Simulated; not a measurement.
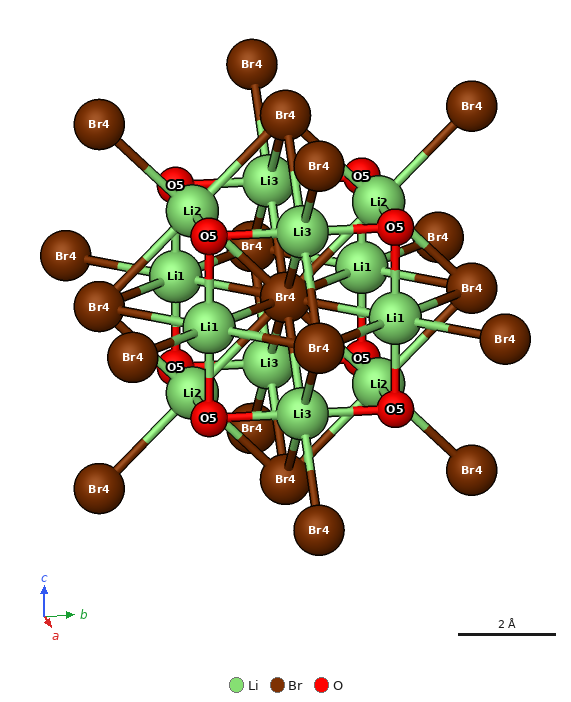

The structure (ball-and-stick view of the cell of the calculation, seen slightly off an axis; bonded neighbours outside the cell are drawn too; atoms are numbered from 1 in the order of the input).

**Mending a single-point calculation on Li$_{3}$BrO**

System: Li$_{3}$BrO (Pm-3m, 5 atoms in the cell).
Method of the first run: DFT, PBE, plane waves, PAW, Ueff = 40 eV on Li p, no spin polarisation.

The structure was made by a generator, so it may or may not be a known phase. Some settings of this run were made unusual or wrong on purpose. Text and figures count atoms from 1; the logs count them from 0 in places.

### Input file, the first run
```yaml
crystal:
  lattice:
    - [3.9064361018, 0.0, 0.0]
    - [0.0, 3.9064361018, 0.0]
    - [0.0, 0.0, 3.9064361018]
  atoms:
    - { symbol: Li, position: [0.0, 0.0, 0.5] }
    - { symbol: Li, position: [0.5, 0.0, 0.0] }
    - { symbol: Li, position: [0.0, 0.5, 0.0] }
    - { symbol: Br, position: [0.5, 0.5, 0.5] }
    - { symbol: O, position: [0.0, 0.0, 0.0] }
basis:
  ecutwfc: 420
kpoints:
  mp_grid: { grid: [6, 6, 6] }
hamiltonian:
  xc: pbe
  hubbard: { sites: [{ species: Li, l: p, u_eff: 40.0 }] }
scf:
  occupations: { method: gaussian, width: 0.02 }
  max_iter: 60
output:
  forces: true
  eigenvalues: true
  stress: true
```

Command:
```bash
dft run input.yaml --threads 1 --pin off --max-ram 2048MiB --backend cpu --events-out ev --progress --plain --runs-dir out
```

Hardware: 1 thread of Arm Neoverse V2, 128 GiB of memory available, shared host.

### Output, shortened to warnings, some set-up lines, iterations and results (the first run)
```
Basis set: ecut = 420 eV, 1189 PW (Γ), exchange–correlation on 54×54×54 points (8 copies of the dense FFT grid, shifted against one another)
Symmetry: 48 space group operations
k-points: 20 of 216
Initial density: superposition of atomic densities (chi_scale 0.1, normalization cell, long waves of neutral atoms under a Hubbard term (reshape's long-wave potential 0.00 eV rms, cloud 2.48 Å wide))
[...]
SCF iter   1: F=—  HF=-3949.262134 eV  |F-HF|=—  |Δ(HF+E_count)|=         —  Δρ=1.33e-1  dr2=1.17e1  ethr=3.10e-3  ⟨swp⟩=11.6  Hψ=2901  notcnv=0
SCF iter   2: F=—  HF=-3945.771617 eV  |F-HF|=—  |Δ(HF+E_count)|=    3.49e0  Δρ=4.36e-2  dr2=9.32e-1  ethr=3.10e-3  ⟨swp⟩=4.2  Hψ=1070  notcnv=0  defer=20
SCF iter   3: F=—  HF=-3945.826608 eV  |F-HF|=—  |Δ(HF+E_count)|=   5.50e-2  Δρ=2.01e-2  dr2=2.28e-1  ethr=3.10e-3  ⟨swp⟩=2.1  Hψ=666  notcnv=0  defer=20
SCF iter   4: F=—  HF=-3945.900565 eV  |F-HF|=—  |Δ(HF+E_count)|=   7.40e-2  Δρ=2.46e-3  dr2=2.66e-3  ethr=1.04e-3  ⟨swp⟩=2.8  Hψ=586  notcnv=0  defer=20
SCF iter   5: F=—  HF=-3945.905721 eV  |F-HF|=—  |Δ(HF+E_count)|=   5.16e-3  Δρ=7.91e-4  dr2=1.59e-4  ethr=1.21e-5  ⟨swp⟩=3.5  Hψ=948  notcnv=0  defer=20
SCF iter   6: F=—  HF=-3945.905980 eV  |F-HF|=—  |Δ(HF+E_count)|=   2.60e-4  Δρ=1.98e-4  dr2=1.31e-5  ethr=7.24e-7  ⟨swp⟩=3.4  Hψ=714  notcnv=0  defer=20
SCF iter   7: F=—  HF=-3945.905974 eV  |F-HF|=—  |Δ(HF+E_count)|=   5.78e-6  Δρ=5.11e-5  dr2=7.99e-7  ethr=5.93e-8  ⟨swp⟩=3.1  Hψ=639  notcnv=0  defer=20
SCF iter   8: F=-3945.905975 eV  HF=-3945.905975 eV  |F-HF|=2.44e-10  |Δ(HF+E_count)|=   7.44e-8  Δρ=5.53e-6  dr2=1.08e-8  ethr=4.55e-10  ⟨swp⟩=16.3  Hψ=2340  notcnv=0
SCF 1 converged in 8 iterations: F = -3945.905975 eV  dr2 = 1.08e-8
SCF converged after 8 iterations
Free energy (F): -3945.905975 eV
Harris-Foulkes:  -3945.905975 eV  (|F-HF|=2.44e-10)
Internal energy: -3945.905975 eV  (E = F + TS)
E sigma→0 (E₀):  -3945.905975 eV
Fermi energy:    8.722179 eV
--- Per-component energies (eV) ---
  E_band       = -198.077002
  E_kinetic    = 415.453970
  E_local      = -942.938970  (includes V_loc(G=0)·N_el)
  E_nonlocal   = 28.795441
  E_hartree    = 315.398504
  E_xc         = -384.321170
  E_vxc        = -256.338318  (∫ρ·V_xc dr)
  E_hubbard    = 14.239553  (on-site DFT+U / exact-exchange correction)
  E_vhub       = 13.563579  (the Hubbard potential's part of the band-sum identity)
  E_paw        = -2470.349090  (= ΣΔE_a)
  E_vpaw       = -87.411345  (= ΣTr[D̂ρ^β])
  E_aug_tail   = 0.002569  (compensation charges beyond the density's cutoff)
  E_ewald      = -922.186781
  E_smearing   = -0.000000  (= −TS)
  E_closure    = -0.000000  (closes the sum)
  Σ components = -3945.905975   (vs F -3945.905975, Δ=0.00e0)
--- Forces (eV/Å), atoms counted from 1 ---
  atom   1  Li     0.00000000    -0.00000000    -0.00000000
  atom   2  Li     0.00000000    -0.00000000    -0.00000000
  atom   3  Li     0.00000000    -0.00000000    -0.00000000
  atom   4  Br     0.00000000     0.00000000     0.00000000
  atom   5  O     -0.00000000    -0.00000000     0.00000000
  max |Σ_I F_I| component: 5.93e-30 eV/Å
--- Stress (GPa, compression-positive) ---
       39.140491      -0.000000      -0.000000
       -0.000000      39.140491       0.000000
        0.000000       0.000000      39.140491
  P = ⅓ Tr σ = 39.1405 GPa (391.405 kbar)
Occupation matrices written to [file]
```

Question: What should be changed in this input?

Answer: This input holds a deliberate fault: an enormous or negative U (`hamiltonian.hubbard`). Such a U drives the occupations to unphysical values. The program still converged, but the numbers can't be taken as results for the intended system.

A run of the same system that converges differs from this input as follows (lines with − go, lines with + come):
```diff
-  hubbard: { sites: [{ species: Li, l: p, u_eff: 40.0 }] }
-  max_iter: 60
```

### Output, shortened to warnings, some set-up lines, iterations and results (the second run)
```
Basis set: ecut = 420 eV, 1189 PW (Γ), exchange–correlation on 54×54×54 points (8 copies of the dense FFT grid, shifted against one another)
Symmetry: 48 space group operations
k-points: 20 of 216
Initial density: superposition of atomic densities (neutral atoms: chi_scale 0, normalization atom), corrected by the library's trained network
[...]
SCF iter   1: F=—  HF=-3970.652295 eV  |F-HF|=—  |Δ(HF+E_count)|=         —  Δρ=8.06e-4  dr2=3.33e-4  ethr=1.77e-3  ⟨swp⟩=6.8  Hψ=1724  notcnv=0
SCF iter   2: F=—  HF=-3970.652552 eV  |F-HF|=—  |Δ(HF+E_count)|=   2.57e-4  Δρ=4.46e-4  dr2=7.14e-5  ethr=1.51e-6  ⟨swp⟩=3.5  Hψ=845  notcnv=0  defer=12
SCF iter   3: F=—  HF=-3970.652417 eV  |F-HF|=—  |Δ(HF+E_count)|=   1.35e-4  Δρ=1.98e-4  dr2=1.19e-5  ethr=3.25e-7  ⟨swp⟩=2.0  Hψ=462  notcnv=0
SCF iter   4: F=—  HF=-3970.652444 eV  |F-HF|=—  |Δ(HF+E_count)|=   2.66e-5  Δρ=1.10e-4  dr2=3.94e-6  ethr=5.43e-8  ⟨swp⟩=2.0  Hψ=420  notcnv=0
SCF iter   5: F=-3970.652453 eV  HF=-3970.652453 eV  |F-HF|=5.77e-8  |Δ(HF+E_count)|=   9.34e-6  Δρ=1.43e-5  dr2=7.03e-8  ethr=1.79e-8  ⟨swp⟩=2.0  Hψ=460  notcnv=0
SCF iter   6: F=-3970.652453 eV  HF=-3970.652453 eV  |F-HF|=8.31e-10  |Δ(HF+E_count)|=   8.32e-8  Δρ=2.00e-6  dr2=1.46e-9  ethr=3.20e-10  ⟨swp⟩=3.0  Hψ=1170  notcnv=0
SCF 1 converged in 6 iterations: F = -3970.652453 eV  dr2 = 1.46e-9
SCF converged after 6 iterations
Free energy (F): -3970.652453 eV
Harris-Foulkes:  -3970.652453 eV  (|F-HF|=8.31e-10)
Internal energy: -3970.652453 eV  (E = F + TS)
E sigma→0 (E₀):  -3970.652453 eV
Fermi energy:    6.405444 eV
--- Per-component energies (eV) ---
  E_band       = -253.621464
  E_kinetic    = 379.860872
  E_local      = -887.889356  (includes V_loc(G=0)·N_el)
  E_nonlocal   = 19.388235
  E_hartree    = 282.351505
  E_xc         = -374.351749
  E_vxc        = -244.311492  (∫ρ·V_xc dr)
  E_paw        = -2467.827649  (= ΣΔE_a)
  E_vpaw       = -85.374878  (= ΣTr[D̂ρ^β])
  E_aug_tail   = 0.002470  (compensation charges beyond the density's cutoff)
  E_ewald      = -922.186781
  E_smearing   = -0.000000  (= −TS)
  E_closure    = 0.000000  (closes the sum)
  Σ components = -3970.652453   (vs F -3970.652453, Δ=0.00e0)
--- Forces (eV/Å), atoms counted from 1 ---
  atom   1  Li     0.00000000     0.00000000    -0.00000000
  atom   2  Li     0.00000000    -0.00000000    -0.00000000
  atom   3  Li     0.00000000     0.00000000     0.00000000
  atom   4  Br     0.00000000    -0.00000000    -0.00000000
  atom   5  O     -0.00000000     0.00000000     0.00000000
  max |Σ_I F_I| component: 4.96e-30 eV/Å
--- Stress (GPa, compression-positive) ---
        3.409114      -0.000000       0.000000
       -0.000000       3.409114       0.000000
        0.000000       0.000000       3.409114
  P = ⅓ Tr σ = 3.4091 GPa (34.091 kbar)
```

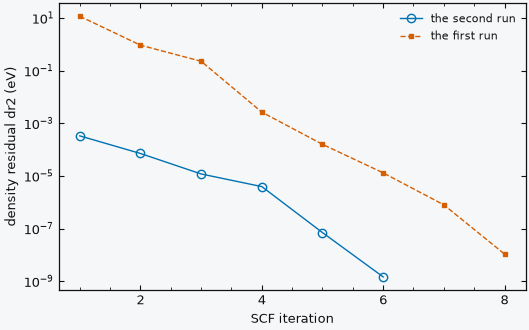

Convergence of the two runs: density residual dr2 against the SCF iteration. The second run takes 6 iterations in all, and the first run takes 8.

### The two runs side by side

| quantity | the first run | the second run |
| --- | --- | --- |
| outcome | converged | converged |
| free energy per atom (eV) | −789.1812 | −794.1305 |
| gap on the mesh (eV) | 2.57 | 4.46 |
| pressure (GPa) | 39.14 | 3.41 |
| largest force (eV/Å) | 0.000 | 0.000 |
| SCF iterations | 8 | 6 |
| irreducible k-points | 20 | 20 |
| plane waves at Γ | 1189 | 1189 |
| wall time (shared host) | 3.1 s | 1.5 s |

The total energies belong to different models, so their difference says nothing on which is more stable or more accurate. The gap on the mesh goes from 2.57 to 4.46 eV. The pressure goes from 39.14 to 3.41 GPa. The SCF takes 6 iterations against 8. The two runs start from different initial densities, which also moves the count.
